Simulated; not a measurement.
Run report: AlNH₅Cl₂F, geometry relaxation

AlNH₅Cl₂F, computed with RKS B3LYP-D4/def2-SVP.

The input holds or restrains some coordinates. It belongs to a series of runs on one base structure; here: pulled along the bonds that form and break, towards end B. Figures and captions count atoms from 1; the log counts them from 0 in places.

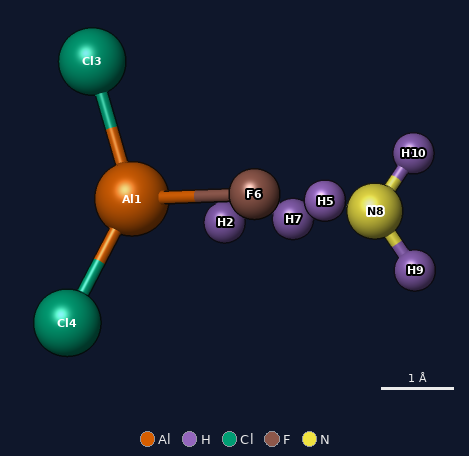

Figure 1. The input geometry (ball-and-stick view, seen at a tilt; atoms are numbered from 1 in the order of the input). Sticks mark near contacts.

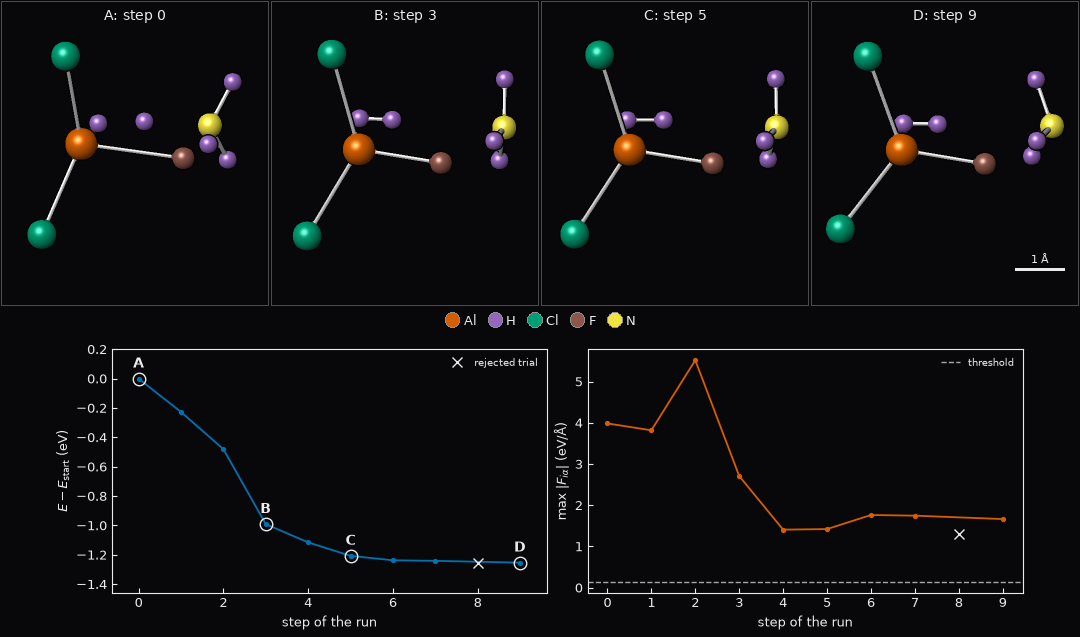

Figure 2. Frames of the restrained relaxation (ball-and-stick view, seen at a tilt) above the curves, on which the letters mark them (the first geometry is step 0 here and step 1 in the log).

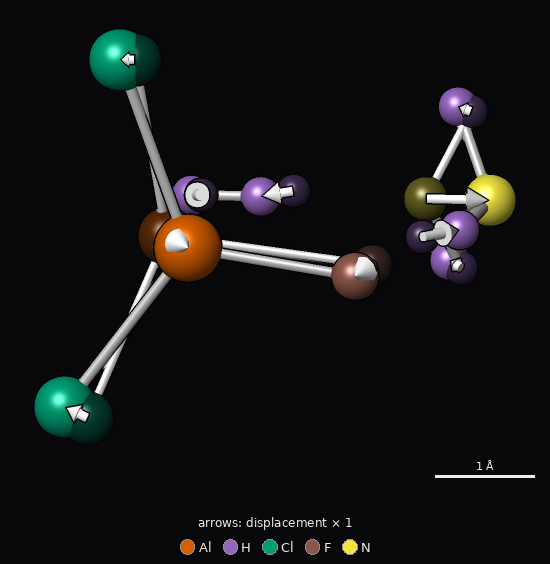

Figure 3. Start (faint) and end (solid) with the displacements as white arrows, at true length (ball-and-stick view, seen at a tilt). The two geometries are laid on each other by the best rigid fit. N8 moves most after the best rigid fit: 0.65 Å. Largest moves by element: N 0.65 Å, H 0.52 Å, Al 0.52 Å, F 0.48 Å, Cl 0.26 Å. Distances before and after: Al1–F6 2.112 → 1.726 Å, H5–N8 1.333 → 1.020 Å, H2–H7 0.987 → 0.706 Å, Al1–Cl3 2.021 → 2.076 Å. New bonds form: H2–H7 (0.99 → 0.71 Å), H5–N8 (1.33 → 1.02 Å). Among the angles that change: Cl3–Al1–F6 104.9° → 118.2°, Cl3–Al1–Cl4 136.4° → 123.5°, H9–N8–H10 111.3° → 108.6°. After 9 geometry steps the energy has fallen by 1.253 eV. The largest force component goes from 4 to 1.7 eV/Å. The line search rejected the trial step at point 8 (counted from 0) and went back. (Atoms are counted from 1 in the order of the input.)

The input and output of the run follow.

Input file
```yaml
crystal:
  periodic: [false, false, false]
  atoms:
    - { symbol: Al, position_ang: [-0.8906, 0.3097, -1.5488] }
    - { symbol: H, position_ang: [-0.407, -1.2109, -0.3389] }
    - { symbol: Cl, position_ang: [0.4502, 0.2275, -3.0593] }
    - { symbol: Cl, position_ang: [-2.869, 0.6671, -1.3667] }
    - { symbol: H, position_ang: [0.514, 0.8019, 0.7831] }
    - { symbol: F, position_ang: [0.0304, 1.5055, -0.0717] }
    - { symbol: H, position_ang: [0.1386, -1.0084, 0.4583] }
    - { symbol: "N", position_ang: [0.8164, -0.3393, 1.4027] }
    - { symbol: H, position_ang: [0.4132, -0.4154, 2.3226] }
    - { symbol: H, position_ang: [1.8038, -0.5377, 1.4186] }
basis:
  gaussian: { orbitals: def2-SVP }
hamiltonian:
  xc: b3lyp
  dispersion: d4
relax:
  f_tol: 0.15
  max_steps: 25
  restrain:
    - { distance: [0, 5], at: 1.78, k: 30.0 }
    - { distance: [4, 7], at: 1.02, k: 30.0 }
    - { distance: [6, 1], at: 0.62, k: 30.0 }
    - { distance: [0, 1], at: 2.82, k: 30.0 }
    - { distance: [4, 5], at: 2.18, k: 30.0 }
    - { distance: [6, 7], at: 2.32, k: 30.0 }
```

Launched with:
```bash
dft run input.yaml --threads 2 --pin off --max-ram 3072MiB --backend cpu --events-out ev --progress --plain --runs-dir out
```

The program's output
```
The last accepted step is kept in [file] (removed where the run ends without a failure and the disk answers)
Engine: dft, x86_64-unknown-linux-gnu
Functional definition: B3LYP
  parameter a0 = 0.2
  parameter ax = 0.72
  parameter ac = 0.81
  exchange = (1 - a0 - ax)*slater_x + ax*b88_x + a0*exact_x
  correlation = (1 - ac)*vwn_rpa_c + ac*lyp_c
1089 factors; integrals over basis functions are off by at most 5.1e-4 eV
mean field evaluation 1: about -35916.0492 eV, gradient 5.7e1 eV
mean field evaluation 2: about -35902.9351 eV, gradient 9.2e1 eV
mean field evaluation 4: about -35922.3898 eV, gradient 5.1e0 eV
mean field evaluation 8: about -35922.4467 eV, gradient 2.6e-1 eV
mean field evaluation 16: about -35922.4468 eV, gradient 3.0e-5 eV
mean field -35922.44684680 eV, -1320.1255725110 hartree, gradient 3.0e-5 eV, S^2 0.000000; 0 other end points of the search recorded, 0 dependent functions left out
the calculation of the forces begins
reference -35922.44711831 eV, -1320.1255824888 hartree; 34, 34 occupied and 73, 73 virtual orbitals, 1089 factors
relax step   1: F+E_penalty+E_count = -35922.79734918 eV  Δ(F+E_penalty+E_count) = +0.000e0 eV  max|allowed force component| = 3.985e0 eV/Å  E_restraint = 43.70634501 eV  max|allowed force component, restraints' pulls added| = 2.914e1 eV/Å  Δτ_max = 0.0000 Å  (27 SCF iters, accepted)
  distance Al 0 - F 5 = 2.1119 Å
  distance H 4 - N 7 = 1.3333 Å
  distance H 6 - H 1 = 0.9870 Å
  distance Al 0 - H 1 = 2.0025 Å
  distance H 4 - F 5 = 1.2081 Å
  distance H 6 - N 7 = 1.3413 Å
these checks for a lower state are left out or cut short: starts, cluster_reference, orbital_swaps, neighbouring_geometries, increment
1089 factors; integrals over basis functions are off by at most 5.6e-4 eV
mean field -35922.69076502 eV, -1320.1345363401 hartree, gradient 9.5e-6 eV, S^2 0.000000; 0 other end points of the search recorded, 0 dependent functions left out
[... from here on the field's lines of each further geometry are left out, up to the last ...]
relax step   2: F+E_penalty+E_count = -35923.02435158 eV  Δ(F+E_penalty+E_count) = -2.270e-1 eV  max|allowed force component| = 3.818e0 eV/Å  E_restraint = 16.43802439 eV  max|allowed force component, restraints' pulls added| = 1.953e1 eV/Å  Δτ_max = 0.1947 Å  (35 SCF iters, accepted)
relax step   3: F+E_penalty+E_count = -35923.27773984 eV  Δ(F+E_penalty+E_count) = -2.534e-1 eV  max|allowed force component| = 5.519e0 eV/Å  E_restraint = 3.40384382 eV  max|allowed force component, restraints' pulls added| = 9.108e0 eV/Å  Δτ_max = 0.1947 Å  (34 SCF iters, accepted)
relax step   4: F+E_penalty+E_count = -35923.78812613 eV  Δ(F+E_penalty+E_count) = -5.104e-1 eV  max|allowed force component| = 2.709e0 eV/Å  E_restraint = 0.19123493 eV  max|allowed force component, restraints' pulls added| = 2.531e0 eV/Å  Δτ_max = 0.1906 Å  (28 SCF iters, accepted)
relax step   5: F+E_penalty+E_count = -35923.91267672 eV  Δ(F+E_penalty+E_count) = -1.246e-1 eV  max|allowed force component| = 1.408e0 eV/Å  E_restraint = 0.21322315 eV  max|allowed force component, restraints' pulls added| = 1.433e0 eV/Å  Δτ_max = 0.2000 Å  (28 SCF iters, accepted)
relax step   6: F+E_penalty+E_count = -35924.00442415 eV  Δ(F+E_penalty+E_count) = -9.175e-2 eV  max|allowed force component| = 1.422e0 eV/Å  E_restraint = 0.30391408 eV  max|allowed force component, restraints' pulls added| = 2.141e0 eV/Å  Δτ_max = 0.1952 Å  (29 SCF iters, accepted)
relax step   7: F+E_penalty+E_count = -35924.03448030 eV  Δ(F+E_penalty+E_count) = -3.006e-2 eV  max|allowed force component| = 1.763e0 eV/Å  E_restraint = 0.15689105 eV  max|allowed force component, restraints' pulls added| = 4.473e-1 eV/Å  Δτ_max = 0.1998 Å  (29 SCF iters, accepted)
relax step   8: F+E_penalty+E_count = -35924.03831494 eV  Δ(F+E_penalty+E_count) = -3.835e-3 eV  max|allowed force component| = 1.748e0 eV/Å  E_restraint = 0.15771702 eV  max|allowed force component, restraints' pulls added| = 3.795e-1 eV/Å  Δτ_max = 0.0114 Å  (24 SCF iters, accepted)
relax step   9: F+E_penalty+E_count = -35924.05346416 eV  Δ(F+E_penalty+E_count) = -1.515e-2 eV  max|allowed force component| = 1.301e0 eV/Å  E_restraint = 0.17872732 eV  max|allowed force component, restraints' pulls added| = 6.312e-1 eV/Å  Δτ_max = 0.1186 Å  (29 SCF iters, rejected (line search))
the calculation of the forces begins
reference -35923.74390850 eV, -1320.1732386493 hartree; 34, 34 occupied and 73, 73 virtual orbitals, 1089 factors
relax step  10: F+E_penalty+E_count = -35924.05051135 eV  Δ(F+E_penalty+E_count) = -1.220e-2 eV  max|allowed force component| = 1.665e0 eV/Å  E_restraint = 0.15648344 eV  max|allowed force component, restraints' pulls added| = 5.192e-2 eV/Å  Δτ_max = 0.0593 Å  (29 SCF iters, accepted)
  distance Al 0 - F 5 = 1.7256 Å
  distance H 4 - N 7 = 1.0196 Å
  distance H 6 - H 1 = 0.7059 Å
  distance Al 0 - H 1 = 2.8155 Å
  distance H 4 - F 5 = 2.1788 Å
  distance H 6 - N 7 = 2.3286 Å
1089 factors; integrals over basis functions are off by at most 6.8e-4 eV
mean field evaluation 96: about -35923.7436 eV, gradient 2.1e-4 eV
mean field -35923.74362942 eV, -1320.1732283932 hartree, gradient 8.3e-6 eV, S^2 0.000000; 1 other end points of the search recorded, 0 dependent functions left out
the calculation of the forces begins
reference -35923.74390850 eV, -1320.1732386493 hartree; 34, 34 occupied and 73, 73 virtual orbitals, 1089 factors
Total energy: -35924.05079044 eV, -1320.1845163524 hartree
Atom 0 at    -0.858748     0.813455    -1.626969 Å, force     0.710107     0.845844     1.257322 eV/Å
Atom 1 at    -0.466449    -1.565532    -0.173154 Å, force    -1.396704    -1.357142    -1.664614 eV/Å
Atom 2 at     0.365261     0.137953    -3.162008 Å, force    -0.004533     0.004367    -0.010432 eV/Å
Atom 3 at    -2.903991     0.466223    -1.555803 Å, force    -0.015115    -0.003847    -0.012359 eV/Å
Atom 4 at     0.768246     0.689062     1.218272 Å, force    -0.001112     0.007192     0.001966 eV/Å
Atom 5 at    -0.158169     1.809631    -0.404490 Å, force    -0.651225    -1.008747    -1.132510 eV/Å
Atom 6 at    -0.088642    -1.164102     0.267727 Å, force     1.256893     1.371324     1.443240 eV/Å
Atom 7 at     1.163344    -0.004815     1.852379 Å, force     0.083124     0.131637     0.148557 eV/Å
Atom 8 at     0.408078    -0.553884     2.258788 Å, force     0.033387     0.020635    -0.024613 eV/Å
Atom 9 at     1.771071    -0.627993     1.325157 Å, force    -0.014823    -0.011261    -0.006559 eV/Å
Dipole moment:    -0.177183    -0.258745    -0.248888 e Å
```

Trajectory as extended XYZ (Å, eV, eV/Å), 10 frames, from step=1 to step=10
```
10
Properties=species:S:1:pos:R:3:forces:R:3 step=1 energy=-35922.79735
Al   -0.8906    0.3097   -1.5488    2.1631  -0.1768   3.9852
H    -0.4070   -1.2109   -0.3389   -0.9779   0.4686  -1.6598
Cl    0.4502    0.2275   -3.0593    0.7166   0.0379  -1.3011
Cl   -2.8690    0.6671   -1.3667   -1.4564   0.2936  -0.1660
H     0.5140    0.8019    0.7831    0.3591  -1.8424   0.7835
F     0.0304    1.5055   -0.0717   -0.9347  -0.9260  -1.5489
H     0.1386   -1.0084    0.4583    1.0956   1.0655   1.5045
N     0.8164   -0.3393    1.4027   -1.3767   1.4203  -2.2687
H     0.4132   -0.4154    2.3226   -0.1469  -0.1370   0.5686
H     1.8038   -0.5377    1.4186    0.5583  -0.2038   0.1029
10
Properties=species:S:1:pos:R:3:forces:R:3 step=2 energy=-35923.02435
Al   -0.8918    0.4827   -1.5892    2.3574   1.6259   3.8179
H    -0.3630   -1.3624   -0.2247   -2.1669  -1.0183  -3.1060
Cl    0.4612    0.2310   -3.0807    0.4265  -0.3008  -0.9652
Cl   -2.8932    0.6747   -1.3703   -1.2184  -0.1180  -0.1749
H     0.5766    0.6992    0.8944    1.0686  -2.3509   1.9533
F    -0.0553    1.5535   -0.2195   -1.4783  -1.5217  -2.4479
H     0.0422   -1.0973    0.3234    1.5746   1.3038   2.1281
N     0.8779   -0.2291    1.4821   -1.1426   2.0850  -2.0415
H     0.4170   -0.4141    2.3510   -0.1014   0.1766   0.6679
H     1.8283   -0.5382    1.4334    0.6804   0.1185   0.1683
10
Properties=species:S:1:pos:R:3:forces:R:3 step=3 energy=-35923.27774
Al   -0.8889    0.6322   -1.6181    1.5283   1.5230   2.3346
H    -0.3790   -1.4873   -0.2183   -4.2184  -3.2896  -5.5193
Cl    0.4648    0.2209   -3.0929    0.1694  -0.3842  -0.6939
Cl   -2.9104    0.6666   -1.3733   -0.8975  -0.3005  -0.2318
H     0.6663    0.6181    1.0471   -0.8049   2.5314  -1.5889
F    -0.1448    1.6183   -0.3768   -0.7339  -1.0219  -1.2732
H    -0.0295   -1.2073    0.2324    3.8468   3.2601   4.9697
N     0.9572   -0.1134    1.5877    0.7818  -2.2477   1.5380
H     0.4169   -0.4114    2.3710   -0.1785  -0.0116   0.4517
H     1.8475   -0.5367    1.4412    0.5069  -0.0589   0.0132
10
Properties=species:S:1:pos:R:3:forces:R:3 step=4 energy=-35923.78813
Al   -0.8849    0.7449   -1.6379    0.6583   0.9035   1.1564
H    -0.4333   -1.6662   -0.2552   -2.2420  -2.4151  -2.7095
Cl    0.4418    0.1842   -3.1365   -0.2321  -0.1560  -0.0989
Cl   -2.9485    0.6236   -1.4165    0.0086  -0.2270  -0.2465
H     0.7400    0.6940    1.1547   -0.4647   1.0423  -0.8755
F    -0.1802    1.7553   -0.4576   -0.3540  -0.7114  -0.6593
H    -0.0821   -1.2592    0.1564    2.1121   2.4601   2.5259
N     1.0544   -0.0392    1.7275    0.6823  -1.3249   1.2689
H     0.4207   -0.4567    2.4045    0.2235   0.1835  -0.3794
H     1.8721   -0.5806    1.4605   -0.3920   0.2450   0.0179
10
Properties=species:S:1:pos:R:3:forces:R:3 step=5 energy=-35923.91268
Al   -0.8687    0.7595   -1.6091    0.6306   0.9555   1.0975
H    -0.3950   -1.6675   -0.2537   -0.7923  -1.4080  -1.3189
Cl    0.4136    0.1358   -3.1226   -0.1663  -0.0932  -0.0451
Cl   -2.9327    0.5624   -1.4343    0.0568  -0.1396  -0.1571
H     0.7052    0.6015    1.0967   -0.1540   0.4001  -0.3903
F    -0.1689    1.8245   -0.4593   -0.4809  -0.9821  -0.8043
H    -0.1880   -1.0930    0.1225    0.7110   1.3897   1.1344
N     1.0818   -0.0467    1.7565    0.3979  -0.3983   0.9884
H     0.4325   -0.5084    2.3913    0.2387   0.1409  -0.4087
H     1.9203   -0.5680    1.5120   -0.4414   0.1349  -0.0959
10
Properties=species:S:1:pos:R:3:forces:R:3 step=6 energy=-35924.00442
Al   -0.8835    0.7736   -1.6406    0.8111   1.0483   1.4223
H    -0.4847   -1.6542   -0.2879   -0.4453  -0.3031  -0.5757
Cl    0.4005    0.1534   -3.1523   -0.1653  -0.0767  -0.0552
Cl   -2.9456    0.5764   -1.4624    0.0433  -0.1315  -0.1654
H     0.7453    0.6961    1.1672   -0.0697   0.0547  -0.1838
F    -0.1679    1.8023   -0.4485   -0.6099  -1.0539  -1.0505
H    -0.0679   -1.2373    0.1762    0.3512   0.3909   0.4379
N     1.0874   -0.0311    1.7752    0.3403  -0.2945   0.5383
H     0.4253   -0.4965    2.3901    0.1508   0.1414  -0.3306
H     1.8911   -0.5828    1.4829   -0.4064   0.2243  -0.0373
10
Properties=species:S:1:pos:R:3:forces:R:3 step=7 energy=-35924.03448
Al   -0.8500    0.7980   -1.5940    0.6088   0.9207   1.0926
H    -0.4688   -1.6128   -0.1913   -1.4729  -1.4278  -1.7633
Cl    0.3879    0.1325   -3.1297   -0.0958  -0.0114   0.0627
Cl   -2.9096    0.4968   -1.5024    0.1348  -0.0405  -0.0382
H     0.7768    0.7168    1.1932   -0.1131   0.0420  -0.1379
F    -0.1550    1.8441   -0.4148   -0.5985  -1.0445  -1.0117
H    -0.0930   -1.2147    0.2502    1.3484   1.4572   1.5422
N     1.1292    0.0020    1.8203    0.0777  -0.1316   0.5030
H     0.3741   -0.5662    2.2100    0.1793   0.2124  -0.1721
H     1.8085   -0.5965    1.3585   -0.0687   0.0234  -0.0772
10
Properties=species:S:1:pos:R:3:forces:R:3 step=8 energy=-35924.03831
Al   -0.8491    0.8032   -1.5971    0.6205   0.8857   1.1228
H    -0.4731   -1.6063   -0.1913   -1.4702  -1.4128  -1.7476
Cl    0.3909    0.1283   -3.1261   -0.0889  -0.0014   0.0493
Cl   -2.9051    0.4865   -1.5005    0.1133  -0.0296  -0.0439
H     0.7771    0.7167    1.1955   -0.1042   0.0455  -0.1349
F    -0.1556    1.8437   -0.4125   -0.5983  -1.0260  -1.0262
H    -0.0947   -1.2097    0.2498    1.3450   1.4388   1.5289
N     1.1318    0.0008    1.8205    0.0614  -0.0766   0.4946
H     0.3750   -0.5634    2.2105    0.1607   0.1819  -0.1530
H     1.8027   -0.5998    1.3511   -0.0393  -0.0056  -0.0901
10
Properties=species:S:1:pos:R:3:forces:R:3 step=9 energy=-35924.05346 accepted=F
Al   -0.8405    0.8147   -1.6026    0.6204   0.8215   1.1821
H    -0.4656   -1.5855   -0.1741   -1.1913  -1.2883  -1.3009
Cl    0.3854    0.1099   -3.1267   -0.0221   0.0382   0.0232
Cl   -2.8855    0.4359   -1.5262    0.0703   0.0316  -0.0116
H     0.7328    0.6832    1.2128    0.1036  -0.1078   0.1398
F    -0.1523    1.8517   -0.4065   -0.6502  -1.0742  -1.1131
H    -0.0910   -1.1128    0.2067    1.0458   1.2943   1.1161
N     1.1622   -0.0054    1.8384    0.1896  -0.1593  -0.2012
H     0.4226   -0.5379    2.3053    0.1925   0.0979  -0.1825
H     1.7320   -0.6538    1.2728   -0.3586   0.3460   0.3481
10
Properties=species:S:1:pos:R:3:forces:R:3 step=10 energy=-35924.05051
Al   -0.8587    0.8135   -1.6270    0.7101   0.8458   1.2573
H    -0.4664   -1.5655   -0.1732   -1.3967  -1.3571  -1.6646
Cl    0.3653    0.1380   -3.1620   -0.0045   0.0044  -0.0104
Cl   -2.9040    0.4662   -1.5558   -0.0151  -0.0038  -0.0124
H     0.7682    0.6891    1.2183   -0.0011   0.0072   0.0020
F    -0.1582    1.8096   -0.4045   -0.6512  -1.0087  -1.1325
H    -0.0886   -1.1641    0.2677    1.2569   1.3713   1.4432
N     1.1633   -0.0048    1.8524    0.0831   0.1316   0.1486
H     0.4081   -0.5539    2.2588    0.0334   0.0206  -0.0246
H     1.7711   -0.6280    1.3252   -0.0148  -0.0113  -0.0066
```

Key numbers

- outcome: converged under the restraints of the input
- total energy: −35924.0508 eV
- mean-field energy: −35923.7439 eV
- largest force (length of the vector) at the end, held atoms and coordinates included: 2.562 eV/Å
- hardware: 2 threads of Intel Xeon (Sapphire Rapids), 16 GiB of memory available, shared host
- wall time: 24 s (CPU time 46 s)
- peak memory: 0.26 GiB
